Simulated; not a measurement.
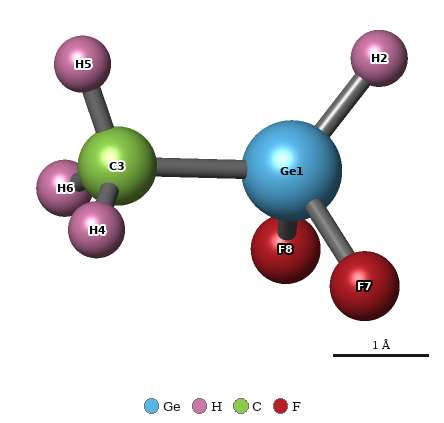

The structure as given in the input (ball-and-stick view, seen at a tilt; atoms are numbered from 1 in the order of the input). Sticks mark near contacts. Bond lengths as drawn: C–Ge 1.93 Å, C–H 1.08 to 1.14 Å, F–Ge 1.65 to 1.73 Å and Ge–H 1.50 Å.

# Molecular dynamics of CH₄F₂Ge (part 1 of 3)

CH₄F₂Ge, computed with RHF/def2-SVP.

It belongs to a series of runs on one base structure; here: dynamics from the last frame of an earlier run. Figures and captions count atoms from 1; the log counts them from 0 in places.

**The program's output**
```
Engine: dft, aarch64-unknown-linux-gnu
Functional definition: HF
  exchange = exact_x
  correlation = 0
997 factors; integrals over basis functions are off by at most 3.1e-4 eV
mean field evaluation 1: about -62965.6215 eV, gradient 3.9e1 eV
mean field evaluation 2: about -62965.6660 eV, gradient 3.9e1 eV
mean field evaluation 4: about -62968.6990 eV, gradient 2.7e0 eV
mean field evaluation 8: about -62968.7291 eV, gradient 1.2e-4 eV
mean field -62968.72914821 eV, -2314.0581144590 hartree, gradient 1.8e-5 eV, S^2 0.000000; 0 other end points of the search recorded, 0 dependent functions left out
the calculation of the forces begins
reference -62968.72914821 eV, -2314.0581144590 hartree; 30, 30 occupied and 64, 64 virtual orbitals, 997 factors
md step     0: t =     0.00 fs  T =   175.0 K  F+E_penalty+E_count = -62968.72914821 eV  E_kin = 0.180964 eV  (33 SCF iters)
these checks for a lower state are left out or cut short: starts, cluster_reference, orbital_swaps, neighbouring_geometries, increment
997 factors; integrals over basis functions are off by at most 3.1e-4 eV
mean field evaluation 16: about -62968.7353 eV, gradient 3.9e-3 eV
mean field -62968.73525466 eV, -2314.0583388672 hartree, gradient 4.8e-5 eV, S^2 0.000000; 0 other end points of the search recorded, 0 dependent functions left out
the calculation of the forces begins
reference -62968.73525466 eV, -2314.0583388672 hartree; 30, 30 occupied and 64, 64 virtual orbitals, 997 factors
md step     1: t =     0.50 fs  T =   179.9 K  F+E_penalty+E_count = -62968.73525466 eV  E_kin = 0.185987 eV  (33 SCF iters)
[... from here on the SCF iterations and repeated set-up lines of each step are left out, up to the last step ...]
md step     2: t =     1.00 fs  T =   185.0 K  F+E_penalty+E_count = -62968.74333969 eV  E_kin = 0.191287 eV  (33 SCF iters)
md step     3: t =     1.50 fs  T =   194.9 K  F+E_penalty+E_count = -62968.75195204 eV  E_kin = 0.201557 eV  (32 SCF iters)
md step     4: t =     2.00 fs  T =   202.3 K  F+E_penalty+E_count = -62968.75952136 eV  E_kin = 0.209237 eV  (32 SCF iters)
md step     5: t =     2.50 fs  T =   207.6 K  F+E_penalty+E_count = -62968.76493120 eV  E_kin = 0.214635 eV  (32 SCF iters)
md step     6: t =     3.00 fs  T =   211.6 K  F+E_penalty+E_count = -62968.76818635 eV  E_kin = 0.218838 eV  (32 SCF iters)
md step     7: t =     3.50 fs  T =   211.2 K  F+E_penalty+E_count = -62968.76975287 eV  E_kin = 0.218369 eV  (32 SCF iters)
md step     8: t =     4.00 fs  T =   215.4 K  F+E_penalty+E_count = -62968.77063648 eV  E_kin = 0.222702 eV  (32 SCF iters)
md step     9: t =     4.50 fs  T =   213.3 K  F+E_penalty+E_count = -62968.77264641 eV  E_kin = 0.220570 eV  (32 SCF iters)
md step    10: t =     5.00 fs  T =   216.6 K  F+E_penalty+E_count = -62968.77820314 eV  E_kin = 0.223999 eV  (32 SCF iters)
md step    11: t =     5.50 fs  T =   230.8 K  F+E_penalty+E_count = -62968.78918334 eV  E_kin = 0.238682 eV  (32 SCF iters)
md step    12: t =     6.00 fs  T =   246.3 K  F+E_penalty+E_count = -62968.80584420 eV  E_kin = 0.254676 eV  (32 SCF iters)
md step    13: t =     6.50 fs  T =   266.1 K  F+E_penalty+E_count = -62968.82764444 eV  E_kin = 0.275165 eV  (32 SCF iters)
md step    14: t =     7.00 fs  T =   292.7 K  F+E_penalty+E_count = -62968.85262374 eV  E_kin = 0.302649 eV  (32 SCF iters)
md step    15: t =     7.50 fs  T =   315.4 K  F+E_penalty+E_count = -62968.87724316 eV  E_kin = 0.326187 eV  (32 SCF iters)
md step    16: t =     8.00 fs  T =   333.6 K  F+E_penalty+E_count = -62968.89786614 eV  E_kin = 0.344997 eV  (32 SCF iters)
md step    17: t =     8.50 fs  T =   349.3 K  F+E_penalty+E_count = -62968.91168584 eV  E_kin = 0.361186 eV  (32 SCF iters)
md step    18: t =     9.00 fs  T =   353.7 K  F+E_penalty+E_count = -62968.91717943 eV  E_kin = 0.365723 eV  (32 SCF iters)
md step    19: t =     9.50 fs  T =   355.5 K  F+E_penalty+E_count = -62968.91472683 eV  E_kin = 0.367596 eV  (33 SCF iters)
md step    20: t =    10.00 fs  T =   345.9 K  F+E_penalty+E_count = -62968.90585818 eV  E_kin = 0.357679 eV  (34 SCF iters)
md step    21: t =    10.50 fs  T =   328.4 K  F+E_penalty+E_count = -62968.89292435 eV  E_kin = 0.339545 eV  (32 SCF iters)
md step    22: t =    11.00 fs  T =   316.3 K  F+E_penalty+E_count = -62968.87856766 eV  E_kin = 0.327076 eV  (32 SCF iters)
md step    23: t =    11.50 fs  T =   308.4 K  F+E_penalty+E_count = -62968.86504262 eV  E_kin = 0.318870 eV  (32 SCF iters)
md step    24: t =    12.00 fs  T =   297.7 K  F+E_penalty+E_count = -62968.85370005 eV  E_kin = 0.307892 eV  (32 SCF iters)
md step    25: t =    12.50 fs  T =   290.7 K  F+E_penalty+E_count = -62968.84576657 eV  E_kin = 0.300602 eV  (32 SCF iters)
md step    26: t =    13.00 fs  T =   287.6 K  F+E_penalty+E_count = -62968.84149971 eV  E_kin = 0.297404 eV  (33 SCF iters)
md step    27: t =    13.50 fs  T =   285.6 K  F+E_penalty+E_count = -62968.84035508 eV  E_kin = 0.295378 eV  (34 SCF iters)
md step    28: t =    14.00 fs  T =   285.8 K  F+E_penalty+E_count = -62968.84224074 eV  E_kin = 0.295514 eV  (34 SCF iters)
md step    29: t =    14.50 fs  T =   287.6 K  F+E_penalty+E_count = -62968.84604620 eV  E_kin = 0.297400 eV  (34 SCF iters)
md step    30: t =    15.00 fs  T =   292.8 K  F+E_penalty+E_count = -62968.85003839 eV  E_kin = 0.302752 eV  (34 SCF iters)
md step    31: t =    15.50 fs  T =   291.4 K  F+E_penalty+E_count = -62968.85263323 eV  E_kin = 0.301375 eV  (34 SCF iters)
md step    32: t =    16.00 fs  T =   295.5 K  F+E_penalty+E_count = -62968.85269480 eV  E_kin = 0.305544 eV  (33 SCF iters)
md step    33: t =    16.50 fs  T =   292.3 K  F+E_penalty+E_count = -62968.84921546 eV  E_kin = 0.302211 eV  (34 SCF iters)
md step    34: t =    17.00 fs  T =   288.2 K  F+E_penalty+E_count = -62968.84130003 eV  E_kin = 0.297975 eV  (34 SCF iters)
md step    35: t =    17.50 fs  T =   278.1 K  F+E_penalty+E_count = -62968.82879287 eV  E_kin = 0.287611 eV  (34 SCF iters)
md step    36: t =    18.00 fs  T =   267.7 K  F+E_penalty+E_count = -62968.81331657 eV  E_kin = 0.276841 eV  (34 SCF iters)
md step    37: t =    18.50 fs  T =   250.0 K  F+E_penalty+E_count = -62968.79812839 eV  E_kin = 0.258491 eV  (34 SCF iters)
md step    38: t =    19.00 fs  T =   239.8 K  F+E_penalty+E_count = -62968.78727956 eV  E_kin = 0.248016 eV  (34 SCF iters)
md step    39: t =    19.50 fs  T =   235.2 K  F+E_penalty+E_count = -62968.78408672 eV  E_kin = 0.243256 eV  (34 SCF iters)
md step    40: t =    20.00 fs  T =   242.1 K  F+E_penalty+E_count = -62968.79033019 eV  E_kin = 0.250384 eV  (34 SCF iters)
md step    41: t =    20.50 fs  T =   251.2 K  F+E_penalty+E_count = -62968.80495305 eV  E_kin = 0.259715 eV  (35 SCF iters)
md step    42: t =    21.00 fs  T =   270.6 K  F+E_penalty+E_count = -62968.82448516 eV  E_kin = 0.279853 eV  (34 SCF iters)
md step    43: t =    21.50 fs  T =   288.8 K  F+E_penalty+E_count = -62968.84441004 eV  E_kin = 0.298625 eV  (34 SCF iters)
md step    44: t =    22.00 fs  T =   307.5 K  F+E_penalty+E_count = -62968.86036412 eV  E_kin = 0.318004 eV  (33 SCF iters)
md step    45: t =    22.50 fs  T =   315.5 K  F+E_penalty+E_count = -62968.86881610 eV  E_kin = 0.326214 eV  (34 SCF iters)
md step    46: t =    23.00 fs  T =   311.7 K  F+E_penalty+E_count = -62968.86811511 eV  E_kin = 0.322322 eV  (34 SCF iters)
md step    47: t =    23.50 fs  T =   298.9 K  F+E_penalty+E_count = -62968.85905324 eV  E_kin = 0.309136 eV  (34 SCF iters)
md step    48: t =    24.00 fs  T =   281.6 K  F+E_penalty+E_count = -62968.84395714 eV  E_kin = 0.291188 eV  (34 SCF iters)
md step    49: t =    24.50 fs  T =   262.3 K  F+E_penalty+E_count = -62968.82573402 eV  E_kin = 0.271259 eV  (34 SCF iters)
md step    50: t =    25.00 fs  T =   242.3 K  F+E_penalty+E_count = -62968.80753596 eV  E_kin = 0.250529 eV  (34 SCF iters)
md step    51: t =    25.50 fs  T =   227.1 K  F+E_penalty+E_count = -62968.79203506 eV  E_kin = 0.234841 eV  (34 SCF iters)
md step    52: t =    26.00 fs  T =   218.2 K  F+E_penalty+E_count = -62968.78141427 eV  E_kin = 0.225602 eV  (34 SCF iters)
md step    53: t =    26.50 fs  T =   219.1 K  F+E_penalty+E_count = -62968.77706730 eV  E_kin = 0.226593 eV  (34 SCF iters)
md step    54: t =    27.00 fs  T =   223.9 K  F+E_penalty+E_count = -62968.77989825 eV  E_kin = 0.231576 eV  (34 SCF iters)
md step    55: t =    27.50 fs  T =   233.2 K  F+E_penalty+E_count = -62968.78972468 eV  E_kin = 0.241097 eV  (34 SCF iters)
md step    56: t =    28.00 fs  T =   250.1 K  F+E_penalty+E_count = -62968.80562083 eV  E_kin = 0.258632 eV  (34 SCF iters)
md step    57: t =    28.50 fs  T =   269.4 K  F+E_penalty+E_count = -62968.82598181 eV  E_kin = 0.278599 eV  (34 SCF iters)
md step    58: t =    29.00 fs  T =   287.4 K  F+E_penalty+E_count = -62968.84810409 eV  E_kin = 0.297227 eV  (34 SCF iters)
md step    59: t =    29.50 fs  T =   311.5 K  F+E_penalty+E_count = -62968.86967187 eV  E_kin = 0.322154 eV  (34 SCF iters)
md step    60: t =    30.00 fs  T =   332.8 K  F+E_penalty+E_count = -62968.88837110 eV  E_kin = 0.344110 eV  (34 SCF iters)
md step    61: t =    30.50 fs  T =   349.5 K  F+E_penalty+E_count = -62968.90173626 eV  E_kin = 0.361433 eV  (33 SCF iters)
md step    62: t =    31.00 fs  T =   354.0 K  F+E_penalty+E_count = -62968.90830901 eV  E_kin = 0.366062 eV  (35 SCF iters)
md step    63: t =    31.50 fs  T =   350.0 K  F+E_penalty+E_count = -62968.90811221 eV  E_kin = 0.361956 eV  (34 SCF iters)
md step    64: t =    32.00 fs  T =   346.5 K  F+E_penalty+E_count = -62968.90241952 eV  E_kin = 0.358269 eV  (34 SCF iters)
md step    65: t =    32.50 fs  T =   332.0 K  F+E_penalty+E_count = -62968.89482233 eV  E_kin = 0.343317 eV  (34 SCF iters)
md step    66: t =    33.00 fs  T =   325.9 K  F+E_penalty+E_count = -62968.88992274 eV  E_kin = 0.336980 eV  (33 SCF iters)
md step    67: t =    33.50 fs  T =   329.4 K  F+E_penalty+E_count = -62968.89115118 eV  E_kin = 0.340676 eV  (35 SCF iters)
md step    68: t =    34.00 fs  T =   341.9 K  F+E_penalty+E_count = -62968.90029190 eV  E_kin = 0.353580 eV  (34 SCF iters)
md step    69: t =    34.50 fs  T =   360.3 K  F+E_penalty+E_count = -62968.91680033 eV  E_kin = 0.372580 eV  (34 SCF iters)
md step    70: t =    35.00 fs  T =   385.3 K  F+E_penalty+E_count = -62968.93771804 eV  E_kin = 0.398472 eV  (34 SCF iters)
md step    71: t =    35.50 fs  T =   409.0 K  F+E_penalty+E_count = -62968.95868915 eV  E_kin = 0.422895 eV  (34 SCF iters)
md step    72: t =    36.00 fs  T =   425.1 K  F+E_penalty+E_count = -62968.97497679 eV  E_kin = 0.439544 eV  (34 SCF iters)
md step    73: t =    36.50 fs  T =   434.1 K  F+E_penalty+E_count = -62968.98308773 eV  E_kin = 0.448927 eV  (34 SCF iters)
md step    74: t =    37.00 fs  T =   442.5 K  F+E_penalty+E_count = -62968.98182019 eV  E_kin = 0.457593 eV  (34 SCF iters)
md step    75: t =    37.50 fs  T =   428.4 K  F+E_penalty+E_count = -62968.97169837 eV  E_kin = 0.442997 eV  (33 SCF iters)
md step    76: t =    38.00 fs  T =   409.0 K  F+E_penalty+E_count = -62968.95448982 eV  E_kin = 0.422915 eV  (34 SCF iters)
md step    77: t =    38.50 fs  T =   381.3 K  F+E_penalty+E_count = -62968.93270587 eV  E_kin = 0.394293 eV  (34 SCF iters)
md step    78: t =    39.00 fs  T =   356.3 K  F+E_penalty+E_count = -62968.90911275 eV  E_kin = 0.368454 eV  (33 SCF iters)
md step    79: t =    39.50 fs  T =   329.2 K  F+E_penalty+E_count = -62968.88575171 eV  E_kin = 0.340404 eV  (33 SCF iters)
md step    80: t =    40.00 fs  T =   311.5 K  F+E_penalty+E_count = -62968.86455456 eV  E_kin = 0.322123 eV  (33 SCF iters)
md step    81: t =    40.50 fs  T =   296.4 K  F+E_penalty+E_count = -62968.84683929 eV  E_kin = 0.306552 eV  (33 SCF iters)
md step    82: t =    41.00 fs  T =   288.5 K  F+E_penalty+E_count = -62968.83318638 eV  E_kin = 0.298319 eV  (33 SCF iters)
md step    83: t =    41.50 fs  T =   280.4 K  F+E_penalty+E_count = -62968.82385001 eV  E_kin = 0.289915 eV  (34 SCF iters)
md step    84: t =    42.00 fs  T =   277.9 K  F+E_penalty+E_count = -62968.81841051 eV  E_kin = 0.287383 eV  (33 SCF iters)
md step    85: t =    42.50 fs  T =   277.7 K  F+E_penalty+E_count = -62968.81631570 eV  E_kin = 0.287176 eV  (33 SCF iters)
md step    86: t =    43.00 fs  T =   277.2 K  F+E_penalty+E_count = -62968.81697656 eV  E_kin = 0.286633 eV  (33 SCF iters)
md step    87: t =    43.50 fs  T =   276.4 K  F+E_penalty+E_count = -62968.81873419 eV  E_kin = 0.285860 eV  (33 SCF iters)
md step    88: t =    44.00 fs  T =   279.2 K  F+E_penalty+E_count = -62968.81972206 eV  E_kin = 0.288754 eV  (33 SCF iters)
md step    89: t =    44.50 fs  T =   285.5 K  F+E_penalty+E_count = -62968.81819623 eV  E_kin = 0.295216 eV  (32 SCF iters)
md step    90: t =    45.00 fs  T =   278.4 K  F+E_penalty+E_count = -62968.81259700 eV  E_kin = 0.287932 eV  (33 SCF iters)
md step    91: t =    45.50 fs  T =   263.2 K  F+E_penalty+E_count = -62968.80264747 eV  E_kin = 0.272141 eV  (33 SCF iters)
md step    92: t =    46.00 fs  T =   254.4 K  F+E_penalty+E_count = -62968.78953834 eV  E_kin = 0.263071 eV  (32 SCF iters)
md step    93: t =    46.50 fs  T =   238.4 K  F+E_penalty+E_count = -62968.77530670 eV  E_kin = 0.246553 eV  (32 SCF iters)
md step    94: t =    47.00 fs  T =   228.3 K  F+E_penalty+E_count = -62968.76272551 eV  E_kin = 0.236101 eV  (32 SCF iters)
md step    95: t =    47.50 fs  T =   221.9 K  F+E_penalty+E_count = -62968.75457165 eV  E_kin = 0.229472 eV  (32 SCF iters)
md step    96: t =    48.00 fs  T =   220.7 K  F+E_penalty+E_count = -62968.75336671 eV  E_kin = 0.228183 eV  (32 SCF iters)
md step    97: t =    48.50 fs  T =   229.3 K  F+E_penalty+E_count = -62968.76006871 eV  E_kin = 0.237155 eV  (32 SCF iters)
md step    98: t =    49.00 fs  T =   241.1 K  F+E_penalty+E_count = -62968.77289191 eV  E_kin = 0.249330 eV  (32 SCF iters)
md step    99: t =    49.50 fs  T =   255.4 K  F+E_penalty+E_count = -62968.78950051 eV  E_kin = 0.264112 eV  (32 SCF iters)
md step   100: t =    50.00 fs  T =   273.8 K  F+E_penalty+E_count = -62968.80688585 eV  E_kin = 0.283157 eV  (32 SCF iters)
md step   101: t =    50.50 fs  T =   283.3 K  F+E_penalty+E_count = -62968.82197675 eV  E_kin = 0.292992 eV  (33 SCF iters)
md step   102: t =    51.00 fs  T =   298.0 K  F+E_penalty+E_count = -62968.83322872 eV  E_kin = 0.308180 eV  (32 SCF iters)
md step   103: t =    51.50 fs  T =   308.0 K  F+E_penalty+E_count = -62968.84010747 eV  E_kin = 0.318484 eV  (32 SCF iters)
md step   104: t =    52.00 fs  T =   309.1 K  F+E_penalty+E_count = -62968.84250988 eV  E_kin = 0.319624 eV  (34 SCF iters)
md step   105: t =    52.50 fs  T =   307.5 K  F+E_penalty+E_count = -62968.84116673 eV  E_kin = 0.317970 eV  (32 SCF iters)
md step   106: t =    53.00 fs  T =   302.3 K  F+E_penalty+E_count = -62968.83717229 eV  E_kin = 0.312607 eV  (33 SCF iters)
md step   107: t =    53.50 fs  T =   293.9 K  F+E_penalty+E_count = -62968.83128590 eV  E_kin = 0.303922 eV  (33 SCF iters)
md step   108: t =    54.00 fs  T =   289.7 K  F+E_penalty+E_count = -62968.82440864 eV  E_kin = 0.299620 eV  (33 SCF iters)
md step   109: t =    54.50 fs  T =   288.1 K  F+E_penalty+E_count = -62968.81710246 eV  E_kin = 0.297885 eV  (32 SCF iters)
md step   110: t =    55.00 fs  T =   282.6 K  F+E_penalty+E_count = -62968.81009261 eV  E_kin = 0.292228 eV  (33 SCF iters)
md step   111: t =    55.50 fs  T =   278.2 K  F+E_penalty+E_count = -62968.80492669 eV  E_kin = 0.287639 eV  (33 SCF iters)
md step   112: t =    56.00 fs  T =   280.0 K  F+E_penalty+E_count = -62968.80258873 eV  E_kin = 0.289559 eV  (32 SCF iters)
md step   113: t =    56.50 fs  T =   278.0 K  F+E_penalty+E_count = -62968.80299254 eV  E_kin = 0.287512 eV  (32 SCF iters)
md step   114: t =    57.00 fs  T =   277.9 K  F+E_penalty+E_count = -62968.80553455 eV  E_kin = 0.287405 eV  (33 SCF iters)
md step   115: t =    57.50 fs  T =   286.0 K  F+E_penalty+E_count = -62968.80974186 eV  E_kin = 0.295796 eV  (34 SCF iters)
md step   116: t =    58.00 fs  T =   289.8 K  F+E_penalty+E_count = -62968.81479059 eV  E_kin = 0.299667 eV  (34 SCF iters)
md step   117: t =    58.50 fs  T =   291.4 K  F+E_penalty+E_count = -62968.81937755 eV  E_kin = 0.301325 eV  (33 SCF iters)
md step   118: t =    59.00 fs  T =   291.9 K  F+E_penalty+E_count = -62968.82209208 eV  E_kin = 0.301831 eV  (33 SCF iters)
md step   119: t =    59.50 fs  T =   295.7 K  F+E_penalty+E_count = -62968.82248870 eV  E_kin = 0.305756 eV  (33 SCF iters)
md step   120: t =    60.00 fs  T =   293.2 K  F+E_penalty+E_count = -62968.82091731 eV  E_kin = 0.303181 eV  (34 SCF iters)
md step   121: t =    60.50 fs  T =   291.2 K  F+E_penalty+E_count = -62968.81821121 eV  E_kin = 0.301074 eV  (33 SCF iters)
md step   122: t =    61.00 fs  T =   291.9 K  F+E_penalty+E_count = -62968.81517034 eV  E_kin = 0.301875 eV  (34 SCF iters)
md step   123: t =    61.50 fs  T =   284.4 K  F+E_penalty+E_count = -62968.81299295 eV  E_kin = 0.294047 eV  (34 SCF iters)
md step   124: t =    62.00 fs  T =   284.0 K  F+E_penalty+E_count = -62968.81242286 eV  E_kin = 0.293669 eV  (34 SCF iters)
md step   125: t =    62.50 fs  T =   290.3 K  F+E_penalty+E_count = -62968.81317806 eV  E_kin = 0.300207 eV  (55 SCF iters)
md step   126: t =    63.00 fs  T =   296.3 K  F+E_penalty+E_count = -62968.81440689 eV  E_kin = 0.306426 eV  (34 SCF iters)
md step   127: t =    63.50 fs  T =   291.4 K  F+E_penalty+E_count = -62968.81450960 eV  E_kin = 0.301334 eV  (34 SCF iters)
md step   128: t =    64.00 fs  T =   295.0 K  F+E_penalty+E_count = -62968.81268760 eV  E_kin = 0.305023 eV  (34 SCF iters)
md step   129: t =    64.50 fs  T =   289.6 K  F+E_penalty+E_count = -62968.80871648 eV  E_kin = 0.299458 eV  (33 SCF iters)
md step   130: t =    65.00 fs  T =   281.5 K  F+E_penalty+E_count = -62968.80364341 eV  E_kin = 0.291117 eV  (34 SCF iters)
md step   131: t =    65.50 fs  T =   274.2 K  F+E_penalty+E_count = -62968.79846316 eV  E_kin = 0.283548 eV  (34 SCF iters)
md step   132: t =    66.00 fs  T =   264.8 K  F+E_penalty+E_count = -62968.79366046 eV  E_kin = 0.273793 eV  (34 SCF iters)
md step   133: t =    66.50 fs  T =   258.5 K  F+E_penalty+E_count = -62968.78983914 eV  E_kin = 0.267309 eV  (34 SCF iters)
md step   134: t =    67.00 fs  T =   256.0 K  F+E_penalty+E_count = -62968.78663191 eV  E_kin = 0.264750 eV  (35 SCF iters)
md step   135: t =    67.50 fs  T =   252.0 K  F+E_penalty+E_count = -62968.78314574 eV  E_kin = 0.260602 eV  (34 SCF iters)
md step   136: t =    68.00 fs  T =   250.8 K  F+E_penalty+E_count = -62968.77839641 eV  E_kin = 0.259342 eV  (34 SCF iters)
md step   137: t =    68.50 fs  T =   243.4 K  F+E_penalty+E_count = -62968.77194277 eV  E_kin = 0.251659 eV  (34 SCF iters)
md step   138: t =    69.00 fs  T =   236.3 K  F+E_penalty+E_count = -62968.76442251 eV  E_kin = 0.244308 eV  (34 SCF iters)
md step   139: t =    69.50 fs  T =   225.0 K  F+E_penalty+E_count = -62968.75661578 eV  E_kin = 0.232687 eV  (34 SCF iters)
md step   140: t =    70.00 fs  T =   214.5 K  F+E_penalty+E_count = -62968.74944707 eV  E_kin = 0.221816 eV  (33 SCF iters)
md step   141: t =    70.50 fs  T =   211.4 K  F+E_penalty+E_count = -62968.74428431 eV  E_kin = 0.218612 eV  (34 SCF iters)
md step   142: t =    71.00 fs  T =   206.8 K  F+E_penalty+E_count = -62968.74242844 eV  E_kin = 0.213887 eV  (34 SCF iters)
md step   143: t =    71.50 fs  T =   206.8 K  F+E_penalty+E_count = -62968.74392956 eV  E_kin = 0.213834 eV  (34 SCF iters)
md step   144: t =    72.00 fs  T =   209.1 K  F+E_penalty+E_count = -62968.74849223 eV  E_kin = 0.216179 eV  (34 SCF iters)
md step   145: t =    72.50 fs  T =   213.8 K  F+E_penalty+E_count = -62968.75566425 eV  E_kin = 0.221100 eV  (34 SCF iters)
md step   146: t =    73.00 fs  T =   221.2 K  F+E_penalty+E_count = -62968.76426527 eV  E_kin = 0.228742 eV  (34 SCF iters)
md step   147: t =    73.50 fs  T =   227.8 K  F+E_penalty+E_count = -62968.77293191 eV  E_kin = 0.235518 eV  (34 SCF iters)
md step   148: t =    74.00 fs  T =   233.2 K  F+E_penalty+E_count = -62968.78074271 eV  E_kin = 0.241162 eV  (34 SCF iters)
md step   149: t =    74.50 fs  T =   241.0 K  F+E_penalty+E_count = -62968.78771149 eV  E_kin = 0.249177 eV  (34 SCF iters)
these checks for a lower state are left out or cut short: starts, cluster_reference, orbital_swaps, neighbouring_geometries, increment
997 factors; integrals over basis functions are off by at most 3.7e-4 eV
mean field -62968.79363391 eV, -2314.0604842649 hartree, gradient 5.1e-5 eV, S^2 0.000000; 0 other end points of the search recorded, 0 dependent functions left out
the calculation of the forces begins
reference -62968.79363391 eV, -2314.0604842649 hartree; 30, 30 occupied and 64, 64 virtual orbitals, 997 factors
997 factors; integrals over basis functions are off by at most 3.7e-4 eV
mean field evaluation 1152: about -62968.7936 eV, gradient 9.5e-6 eV
mean field -62968.79363391 eV, -2314.0604842649 hartree, gradient 5.1e-5 eV, S^2 0.000000; 1 other end points of the search recorded, 0 dependent functions left out
the calculation of the forces begins
reference -62968.79363391 eV, -2314.0604842649 hartree; 30, 30 occupied and 64, 64 virtual orbitals, 997 factors
md step   150: t =    75.00 fs  T =   248.3 K  F+E_penalty+E_count = -62968.79363391 eV  E_kin = 0.256800 eV  (35 SCF iters)
```

The run behind this (8 atoms in its input) needed 5.6 min of wall time on one thread of Arm Neoverse V1, with a peak memory of 0.18 GiB. The command was `dft run input.yaml --threads 1 --pin off --max-ram 2048MiB --backend cpu --events-out ev --progress --plain --runs-dir out`. The host was shared, and the program was a development build.
